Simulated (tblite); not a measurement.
# Run report: C7H11NSi, geometry relaxation (part 1 of 3)

- system: C7H11NSi
- method: GFN2-xTB geometry optimisation, gas phase (tblite 0.8.0)

It belongs to a series of runs on one base structure; here: SiH2 inserted into a C-C bond.

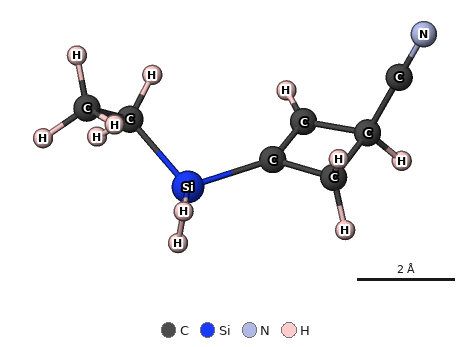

**Figure 1.** The starting structure (ball-and-stick view, seen at a tilt). Bond lengths as drawn: C–C 1.30 to 1.52 Å, C–H 1.08 to 1.13 Å, C–N 1.15 Å, C–Si 1.86 to 1.87 Å and H–Si 1.47 to 1.48 Å.

Input file:
```
{"job": {"kind": "relax", "xc": "GFN2-xTB", "basis": "xTB"}, "charge": 0, "multiplicity": 1}
C     -3.105200     0.726700    -0.735000
C     -2.151400    -0.446900    -0.611500
Si    -1.021600    -0.199600     0.858300
C      0.756000    -0.300600     0.335300
C      1.466000    -0.982100    -0.512200
C      2.740300    -0.376400    -0.167300
C      3.386000     0.442500    -1.202900
N      3.888600     1.084400    -2.008300
C      1.954900     0.395300     0.826000
H     -4.016300     0.441200    -0.172900
H     -2.600000     1.592800    -0.275700
H     -3.278000     0.858400    -1.819100
H     -1.641200    -0.640100    -1.540500
H     -2.785800    -1.347600    -0.377900
H     -1.207500    -1.211600     1.901300
H     -1.215700     1.109300     1.515700
H      1.187600    -1.741700    -1.259000
H      3.467800    -1.072800     0.355500
H      2.163800     0.194900     1.902900
H      2.006300     1.484300     0.574500
```

The first line tells a small driver script what to run in tblite; the rest is the geometry in Å.

Run on 1 CPU thread, shared host.

Launched with:
```bash
OMP_NUM_THREADS=1 python <driver script> task.json out
```

The program's output:
```
step      E/eV     max force
  0    -683.52186    4.263
  1    -683.79116    3.184
  2    -683.91958    1.317
  3    -683.95259    2.475
  4    -684.03356    0.860
  5    -684.07372    0.503
  6    -684.08952    0.289
  7    -684.10045    0.298
  8    -684.11100    0.239
  9    -684.11760    0.175
 10    -684.12333    0.183
 11    -684.12898    0.166
 12    -684.13503    0.185
 13    -684.14083    0.196
 14    -684.14552    0.148
 15    -684.14873    0.124
 16    -684.15128    0.116
 17    -684.15394    0.153
 18    -684.15686    0.151
 19    -684.15979    0.141
 20    -684.16252    0.103
 21    -684.16508    0.147
 22    -684.16787    0.169
 23    -684.17127    0.162
 24    -684.17508    0.177
 25    -684.17881    0.146
 26    -684.18240    0.180
 27    -684.18583    0.190
 28    -684.18913    0.126
 29    -684.19271    0.154
 30    -684.19668    0.160
 31    -684.20048    0.180
 32    -684.20315    0.161
 33    -684.20393    0.222
 34    -684.20659    0.087
 35    -684.20801    0.082
 36    -684.21032    0.116
 37    -684.21169    0.115
 38    -684.21311    0.085
 39    -684.21412    0.066
 40    -684.21496    0.062
 41    -684.21552    0.059
 42    -684.21612    0.073
 43    -684.21672    0.064
 44    -684.21733    0.049
 45    -684.21779    0.044
 46    -684.21811    0.035
 47    -684.21835    0.031
 48    -684.21858    0.034
 49    -684.21878    0.033
 50    -684.21893    0.022
 51    -684.21904    0.026
 52    -684.21916    0.031
 53    -684.21929    0.034
 54    -684.21939    0.022
 55    -684.21946    0.017
 56    -684.21952    0.018
 57    -684.21961    0.026
 58    -684.21974    0.031
 59    -684.21990    0.034
 60    -684.22007    0.033
 61    -684.22027    0.039
 62    -684.22054    0.048
 63    -684.22090    0.053
 64    -684.22126    0.052
 65    -684.22150    0.034
 66    -684.22166    0.026
 67    -684.22179    0.032
 68    -684.22192    0.031
 69    -684.22205    0.027
 70    -684.22216    0.034
 71    -684.22228    0.032
 72    -684.22243    0.034
 73    -684.22259    0.035
 74    -684.22274    0.028
 75    -684.22288    0.028
 76    -684.22303    0.029
 77    -684.22319    0.029
 78    -684.22334    0.030
 79    -684.22349    0.030
 80    -684.22364    0.027
 81    -684.22380    0.028
 82    -684.22394    0.025
 83    -684.22406    0.024
 84    -684.22417    0.027
 85    -684.22434    0.030
 86    -684.22460    0.036
 87    -684.22494    0.040
 88    -684.22529    0.037
 89    -684.22568    0.049
 90    -684.22619    0.057
 91    -684.22692    0.056
 92    -684.22790    0.055
 93    -684.22920    0.084
 94    -684.23020    0.161
 95    -684.23179    0.267
 96    -684.23481    0.165
 97    -684.23622    0.162
 98    -684.24005    0.083
 99    -684.24274    0.079
100    -684.24487    0.146
101    -684.24657    0.090
102    -684.24993    0.114
103    -684.25390    0.112
104    -684.25537    0.115
105    -684.25731    0.082
106    -684.25853    0.081
107    -684.26009    0.139
108    -684.26097    0.470
109    -684.26301    0.124
110    -684.26524    0.208
111    -684.26704    0.125
112    -684.26844    0.095
113    -684.26987    0.113
114    -684.27211    0.083
115    -684.27384    0.060
116    -684.27482    0.056
117    -684.27542    0.057
118    -684.27604    0.053
119    -684.27667    0.053
120    -684.27719    0.067
121    -684.27765    0.055
122    -684.27805    0.049
123    -684.27851    0.041
124    -684.27877    0.051
125    -684.27913    0.042
126    -684.27933    0.030
127    -684.27948    0.029
128    -684.27959    0.033
129    -684.27970    0.028
130    -684.27982    0.024
131    -684.27996    0.025
132    -684.28013    0.028
133    -684.28029    0.027
134    -684.28042    0.025
135    -684.28049    0.024
136    -684.28054    0.014
137    -684.28058    0.010
138    -684.28060    0.009
```

Trajectory as extended XYZ (Å, eV, eV/Å), 24 of the 139 frames kept, from step=0 to step=138:
```
20
Properties=species:S:1:pos:R:3:forces:R:3 step=0 energy=-683.52186
C    -3.1052    0.7267   -0.7350    0.0260  -0.0810  -0.1970
C    -2.1514   -0.4469   -0.6115   -0.9050  -1.3620   0.6270
Si   -1.0216   -0.1996    0.8583    0.4030   0.0280   0.8020
C     0.7560   -0.3006    0.3353   -1.8870   0.7850   1.0740
C     1.4660   -0.9821   -0.5122   -0.6670  -2.8580  -3.0920
C     2.7403   -0.3764   -0.1673    3.3330  -0.7470  -0.5490
C     3.3860    0.4425   -1.2029    0.0170  -0.6510   0.5050
N     3.8886    1.0844   -2.0083   -0.2530  -0.1940   0.2730
C     1.9549    0.3953    0.8260    0.0720   2.7950   2.1600
H    -4.0163    0.4412   -0.1729    0.3760   0.7760  -0.5590
H    -2.6000    1.5928   -0.2757   -0.8290  -0.0260  -0.5720
H    -3.2780    0.8584   -1.8191   -0.4310   0.4120   0.8010
H    -1.6412   -0.6401   -1.5405    0.2510  -0.0740  -0.1860
H    -2.7858   -1.3476   -0.3779    0.6870   0.4940  -0.5140
H    -1.2075   -1.2116    1.9013   -0.0860  -0.1200   0.0680
H    -1.2157    1.1093    1.5157    0.0190  -0.0790  -0.1060
H     1.1876   -1.7417   -1.2590    0.3200   0.4160   0.3650
H     3.4678   -1.0728    0.3555   -0.2890   0.5880  -0.9240
H     2.1638    0.1949    1.9029    0.0870   0.4320  -0.7070
H     2.0063    1.4843    0.5745   -0.2450  -0.5360   0.7290
20
Properties=species:S:1:pos:R:3:forces:R:3 step=6 energy=-684.08952
C    -3.0949    0.7027   -0.7422   -0.2290   0.1730  -0.0300
C    -2.1602   -0.4914   -0.5804   -0.1300   0.0640  -0.0030
Si   -1.0129   -0.2117    0.9095   -0.0300  -0.0930   0.0030
C     0.7545   -0.2923    0.3241    0.0640  -0.0390  -0.0250
C     1.4554   -1.0123   -0.5600    0.0410   0.1110   0.1720
C     2.7855   -0.3980   -0.1701    0.0210  -0.0280  -0.0520
C     3.4205    0.3898   -1.1813   -0.0840  -0.0060   0.0000
N     3.8631    1.0690   -1.9871    0.1290   0.0580  -0.1460
C     1.9651    0.4455    0.8462   -0.0580  -0.0800  -0.0360
H    -4.0208    0.5221   -0.2123   -0.2010   0.0070   0.1000
H    -2.6714    1.6124   -0.3334    0.1070   0.1370  -0.0400
H    -3.3351    0.9031   -1.7786   -0.0790  -0.0930  -0.2050
H    -1.6215   -0.6485   -1.5155    0.1610   0.0030   0.1470
H    -2.7680   -1.3812   -0.4208    0.0480  -0.0770  -0.0720
H    -1.2209   -1.2415    1.9301   -0.0100  -0.0610   0.0960
H    -1.2172    1.1144    1.5124    0.0100  -0.0520  -0.0010
H     1.1995   -1.7635   -1.2875    0.1050   0.0850   0.0410
H     3.5042   -1.0718    0.2933    0.0830  -0.1460  -0.0170
H     2.1892    0.2473    1.8922    0.0830   0.0650  -0.0080
H     1.9809    1.5165    0.6486   -0.0320  -0.0260   0.0760
20
Properties=species:S:1:pos:R:3:forces:R:3 step=12 energy=-684.13503
C    -3.1371    0.7195   -0.7562    0.0630  -0.0640  -0.0020
C    -2.1931   -0.4703   -0.5689    0.1320  -0.0900   0.0840
Si   -1.0294   -0.2389    0.9226    0.1840  -0.0150  -0.0010
C     0.7599   -0.3023    0.3427   -0.0610  -0.0770   0.0780
C     1.4711   -1.0076   -0.5432   -0.0830  -0.0590  -0.1040
C     2.8002   -0.3924   -0.1709   -0.0080  -0.0160  -0.0560
C     3.4198    0.3957   -1.1975    0.0080  -0.0660   0.1310
N     3.8841    1.0585   -2.0055    0.0290   0.0140  -0.0880
C     1.9758    0.4397    0.8543   -0.0390   0.0450   0.0860
H    -4.0605    0.5584   -0.2057   -0.0020   0.0400   0.0020
H    -2.6790    1.6319   -0.3817   -0.0530   0.0550  -0.0940
H    -3.3782    0.8748   -1.8044   -0.0870  -0.0630  -0.0250
H    -1.5826   -0.6226   -1.4594   -0.0210   0.1400  -0.0840
H    -2.7636   -1.3912   -0.4540   -0.1120   0.0270  -0.0180
H    -1.2231   -1.2613    1.9578   -0.0140  -0.0350   0.0000
H    -1.2131    1.0890    1.5134   -0.0210   0.0550   0.0690
H     1.2338   -1.7490   -1.2870    0.0210   0.0410   0.0460
H     3.5195   -1.0945    0.2649   -0.0040   0.1120  -0.0300
H     2.2226    0.2607    1.8977    0.0510  -0.0400   0.0320
H     1.9679    1.5126    0.6682    0.0180  -0.0050  -0.0240
20
Properties=species:S:1:pos:R:3:forces:R:3 step=18 energy=-684.15686
C    -3.1502    0.7188   -0.7648    0.0220  -0.0270  -0.0120
C    -2.1901   -0.4614   -0.5573   -0.0060   0.0960  -0.0160
Si   -1.0209   -0.2508    0.9460   -0.1340   0.0100  -0.0480
C     0.7675   -0.3305    0.3758   -0.0440   0.0370  -0.0200
C     1.4706   -1.0028   -0.5416    0.0140  -0.0600   0.0000
C     2.7973   -0.3810   -0.1769    0.0530   0.0100   0.0290
C     3.4265    0.4040   -1.1980   -0.0220  -0.0030  -0.0570
N     3.8995    1.0376   -2.0253   -0.0010  -0.0020   0.0190
C     1.9795    0.4296    0.8709    0.0610   0.0280   0.0080
H    -4.0676    0.5835   -0.1933    0.1000   0.0110   0.0450
H    -2.6950    1.6584   -0.4536   -0.0340  -0.0470  -0.0830
H    -3.4251    0.8108   -1.8161   -0.0160  -0.0320   0.0740
H    -1.5719   -0.5612   -1.4533   -0.0410  -0.0410   0.0360
H    -2.7807   -1.3781   -0.4786    0.1360   0.0650  -0.0140
H    -1.2281   -1.2846    1.9706   -0.0170   0.0050  -0.0270
H    -1.2129    1.0810    1.5396    0.0160  -0.0390   0.0260
H     1.2463   -1.7417   -1.2875   -0.0590  -0.0080  -0.0260
H     3.5286   -1.0736    0.2487    0.0080  -0.0090   0.0190
H     2.2597    0.2526    1.9071    0.0050  -0.0150   0.0040
H     1.9619    1.5002    0.6749   -0.0430   0.0190   0.0410
20
Properties=species:S:1:pos:R:3:forces:R:3 step=24 energy=-684.17508
C    -3.1609    0.7182   -0.7780   -0.0370   0.0410   0.0040
C    -2.1690   -0.4224   -0.5601   -0.0240  -0.0490  -0.1010
Si   -1.0262   -0.2522    0.9571    0.0350   0.0450   0.0430
C     0.7679   -0.3410    0.3954    0.0870   0.0140   0.0330
C     1.4680   -1.0129   -0.5269    0.0200   0.1090   0.0140
C     2.7975   -0.3764   -0.1795   -0.0400   0.0300   0.0190
C     3.4189    0.3998   -1.2149   -0.0130   0.0170   0.0110
N     3.9126    1.0174   -2.0429   -0.0660  -0.0330   0.0480
C     1.9843    0.4234    0.8863    0.0180  -0.0370  -0.0550
H    -4.0258    0.6121   -0.1278    0.0140   0.0060   0.0470
H    -2.7156    1.6896   -0.5837    0.0860   0.0190  -0.0010
H    -3.5072    0.7159   -1.8102   -0.0890  -0.0140   0.0260
H    -1.5599   -0.5118   -1.4579    0.1650   0.0280  -0.0580
H    -2.7330   -1.3511   -0.5045   -0.0380  -0.1150   0.0560
H    -1.2528   -1.3073    1.9579   -0.0200   0.0120  -0.0540
H    -1.2077    1.0581    1.5943    0.0010   0.0100   0.0070
H     1.2229   -1.7295   -1.2898    0.0130  -0.0180   0.0360
H     3.5485   -1.0518    0.2453   -0.0700  -0.0210  -0.0180
H     2.2986    0.2343    1.9131   -0.0940  -0.0050  -0.0480
H     1.9337    1.4983    0.7141    0.0540  -0.0400  -0.0080
20
Properties=species:S:1:pos:R:3:forces:R:3 step=30 energy=-684.19668
C    -3.1589    0.7121   -0.7866   -0.0190  -0.0080   0.0060
C    -2.1396   -0.4102   -0.5936    0.0350   0.0170   0.0840
Si   -1.0309   -0.2303    0.9511    0.1020  -0.0160   0.0470
C     0.7690   -0.3310    0.4102   -0.0800   0.0650  -0.0720
C     1.4579   -0.9983   -0.5226   -0.0490  -0.0470   0.0210
C     2.7902   -0.3727   -0.1762   -0.0300  -0.0480  -0.0090
C     3.4032    0.3977   -1.2154    0.0290   0.0100   0.0260
N     3.8917    1.0069   -2.0511   -0.0070   0.0570  -0.0630
C     1.9902    0.4235    0.8928   -0.1170   0.0000   0.0610
H    -3.9506    0.6430   -0.0427    0.0580   0.0200   0.0390
H    -2.6967    1.6947   -0.6976    0.0140  -0.0810  -0.0320
H    -3.6239    0.6454   -1.7702    0.0210  -0.0130   0.0240
H    -1.4991   -0.4727   -1.4775   -0.1050  -0.0040   0.0170
H    -2.6768   -1.3579   -0.5135    0.0170   0.0280  -0.1570
H    -1.2887   -1.3162    1.9081   -0.0110  -0.0060   0.0050
H    -1.2034    1.0515    1.6450   -0.0250   0.0230  -0.0510
H     1.2019   -1.7275   -1.2704    0.0380   0.0160   0.0110
H     3.5327   -1.0569    0.2423    0.0150  -0.0570  -0.0010
H     2.2837    0.2103    1.9170    0.0390   0.0290   0.0640
H     1.9432    1.4993    0.7383    0.0740   0.0150  -0.0180
20
Properties=species:S:1:pos:R:3:forces:R:3 step=36 energy=-684.21032
C    -3.1584    0.7037   -0.7839    0.0670  -0.0440   0.0380
C    -2.1229   -0.4026   -0.6009    0.0110  -0.0380  -0.0090
Si   -1.0302   -0.2226    0.9589   -0.0680  -0.0300  -0.0890
C     0.7613   -0.3106    0.4066   -0.0160  -0.0240   0.0240
C     1.4480   -0.9923   -0.5166   -0.0120  -0.0120  -0.0260
C     2.7833   -0.3755   -0.1703    0.0360  -0.0410  -0.0050
C     3.3967    0.3988   -1.2100   -0.0350  -0.0270   0.0120
N     3.8675    1.0070   -2.0570   -0.0050   0.0320   0.0030
C     1.9877    0.4230    0.9025    0.0330   0.0410   0.0080
H    -3.8901    0.6751    0.0182   -0.0260   0.0270   0.0530
H    -2.6822    1.6792   -0.7791    0.0200   0.0700   0.0020
H    -3.6861    0.5922   -1.7288   -0.0160  -0.0390  -0.0200
H    -1.4841   -0.4403   -1.4859   -0.0100   0.0420   0.0010
H    -2.6438   -1.3610   -0.5631   -0.0050  -0.0020  -0.0140
H    -1.3111   -1.3263    1.8868    0.0190   0.0030   0.0460
H    -1.2099    1.0564    1.6566   -0.0280   0.0020  -0.0440
H     1.1995   -1.7267   -1.2604   -0.0150   0.0160  -0.0110
H     3.5200   -1.0730    0.2361    0.0350  -0.0250   0.0270
H     2.2776    0.2071    1.9285    0.0050  -0.0110   0.0160
H     1.9722    1.4990    0.7493    0.0100   0.0600  -0.0110
20
Properties=species:S:1:pos:R:3:forces:R:3 step=42 energy=-684.21612
C    -3.1523    0.6999   -0.7740   -0.0180   0.0040  -0.0120
C    -2.1168   -0.4081   -0.6116   -0.0040   0.0230  -0.0100
Si   -1.0349   -0.2289    0.9492    0.0070   0.0020   0.0140
C     0.7607   -0.3018    0.4084    0.0190  -0.0010  -0.0050
C     1.4436   -0.9909   -0.5123    0.0280  -0.0090   0.0090
C     2.7844   -0.3864   -0.1642    0.0060   0.0220   0.0070
C     3.3877    0.3911   -1.2074    0.0200   0.0130   0.0130
N     3.8460    1.0167   -2.0490   -0.0200  -0.0090   0.0170
C     1.9923    0.4278    0.9051    0.0270  -0.0380  -0.0100
H    -3.8576    0.6997    0.0544    0.0120  -0.0110   0.0020
H    -2.6741    1.6766   -0.8111    0.0020  -0.0220  -0.0010
H    -3.7100    0.5604   -1.6988   -0.0400   0.0270   0.0110
H    -1.4793   -0.4147   -1.4977    0.0020  -0.0180  -0.0070
H    -2.6335   -1.3695   -0.5940    0.0100   0.0140  -0.0080
H    -1.3120   -1.3225    1.8913    0.0180   0.0030   0.0180
H    -1.2274    1.0546    1.6344   -0.0280   0.0110  -0.0280
H     1.1903   -1.7199   -1.2602   -0.0150   0.0080   0.0100
H     3.5214   -1.0868    0.2424   -0.0270   0.0320  -0.0040
H     2.2744    0.2063    1.9332    0.0100   0.0210  -0.0150
H     1.9922    1.5071    0.7493   -0.0100  -0.0720   0.0020
20
Properties=species:S:1:pos:R:3:forces:R:3 step=48 energy=-684.21858
C    -3.1544    0.6984   -0.7726   -0.0100   0.0110   0.0020
C    -2.1127   -0.4057   -0.6212   -0.0080   0.0030  -0.0060
Si   -1.0350   -0.2315    0.9444    0.0110   0.0180   0.0230
C     0.7645   -0.3049    0.4129    0.0000  -0.0100   0.0120
C     1.4458   -0.9930   -0.5095   -0.0080   0.0040   0.0090
C     2.7876   -0.3906   -0.1610   -0.0080   0.0030   0.0120
C     3.3877    0.3916   -1.2013   -0.0040   0.0040  -0.0110
N     3.8330    1.0227   -2.0455    0.0100   0.0070   0.0020
C     1.9983    0.4207    0.9090   -0.0230  -0.0020   0.0100
H    -3.8352    0.7106    0.0755    0.0050  -0.0130   0.0160
H    -2.6736    1.6717   -0.8350   -0.0040   0.0120   0.0000
H    -3.7432    0.5527   -1.6772    0.0030  -0.0020   0.0000
H    -1.4742   -0.4044   -1.5061    0.0010  -0.0020  -0.0200
H    -2.6234   -1.3690   -0.6122   -0.0110  -0.0250   0.0040
H    -1.3047   -1.3180    1.8999    0.0080   0.0240  -0.0220
H    -1.2485    1.0580    1.6129   -0.0010   0.0030  -0.0150
H     1.1811   -1.7151   -1.2592    0.0180  -0.0140  -0.0140
H     3.5229   -1.0885    0.2473    0.0180  -0.0190  -0.0050
H     2.2827    0.2081    1.9375    0.0110  -0.0130   0.0060
H     1.9961    1.4972    0.7486   -0.0090   0.0100  -0.0040
20
Properties=species:S:1:pos:R:3:forces:R:3 step=54 energy=-684.21939
C    -3.1542    0.6987   -0.7692   -0.0010  -0.0090   0.0030
C    -2.1139   -0.4084   -0.6257    0.0030   0.0000  -0.0010
Si   -1.0348   -0.2250    0.9391    0.0030  -0.0050  -0.0210
C     0.7650   -0.3090    0.4143    0.0050  -0.0010  -0.0070
C     1.4473   -0.9962   -0.5081    0.0030  -0.0020  -0.0100
C     2.7883   -0.3927   -0.1585    0.0050  -0.0120  -0.0120
C     3.3865    0.3923   -1.1986   -0.0050   0.0030   0.0100
N     3.8314    1.0284   -2.0393    0.0070   0.0010  -0.0010
C     1.9973    0.4175    0.9112    0.0110   0.0010  -0.0010
H    -3.8302    0.7028    0.0829   -0.0090   0.0040   0.0010
H    -2.6738    1.6731   -0.8267   -0.0050  -0.0110   0.0030
H    -3.7454    0.5596   -1.6730   -0.0080  -0.0050   0.0010
H    -1.4797   -0.4098   -1.5144   -0.0050   0.0040   0.0040
H    -2.6251   -1.3727   -0.6120   -0.0010   0.0180   0.0030
H    -1.2978   -1.3065    1.8984   -0.0150  -0.0020   0.0110
H    -1.2564    1.0682    1.5960    0.0100   0.0120  -0.0060
H     1.1872   -1.7175   -1.2610    0.0060  -0.0020   0.0060
H     3.5252   -1.0920    0.2460    0.0050   0.0030   0.0000
H     2.2855    0.2063    1.9390   -0.0060  -0.0050   0.0050
H     1.9926    1.4936    0.7468   -0.0030   0.0070   0.0130
20
Properties=species:S:1:pos:R:3:forces:R:3 step=60 energy=-684.22007
C    -3.1609    0.6961   -0.7661    0.0010   0.0060   0.0060
C    -2.1155   -0.4062   -0.6291   -0.0090  -0.0090   0.0070
Si   -1.0320   -0.2209    0.9318   -0.0100   0.0020   0.0010
C     0.7690   -0.3138    0.4124   -0.0080  -0.0070  -0.0050
C     1.4531   -0.9999   -0.5096    0.0130  -0.0040   0.0060
C     2.7925   -0.3946   -0.1585    0.0060   0.0210   0.0110
C     3.3873    0.3960   -1.1958    0.0200  -0.0020  -0.0050
N     3.8360    1.0326   -2.0340   -0.0030   0.0080  -0.0010
C     1.9998    0.4129    0.9135   -0.0110  -0.0060   0.0020
H    -3.8310    0.7004    0.0908   -0.0060  -0.0060  -0.0020
H    -2.6810    1.6699   -0.8252   -0.0170   0.0230  -0.0170
H    -3.7580    0.5534   -1.6657    0.0020   0.0100   0.0090
H    -1.4864   -0.4060   -1.5214   -0.0110  -0.0020   0.0070
H    -2.6285   -1.3685   -0.6115    0.0160  -0.0280  -0.0050
H    -1.3054   -1.2933    1.9001   -0.0050   0.0140  -0.0030
H    -1.2510    1.0804    1.5759    0.0190  -0.0040  -0.0050
H     1.1983   -1.7243   -1.2613   -0.0070   0.0050   0.0040
H     3.5336   -1.0929    0.2414   -0.0090   0.0130   0.0070
H     2.2866    0.1987    1.9414   -0.0070  -0.0160  -0.0070
H     1.9884    1.4909    0.7581    0.0230  -0.0180  -0.0110
```

The GFN2-xTB geometry optimisation behind this (20 atoms in its input) took 2 s of wall time on one thread of Arm Neoverse N1, with a peak memory of 0.18 GiB. The machine was shared with other jobs.
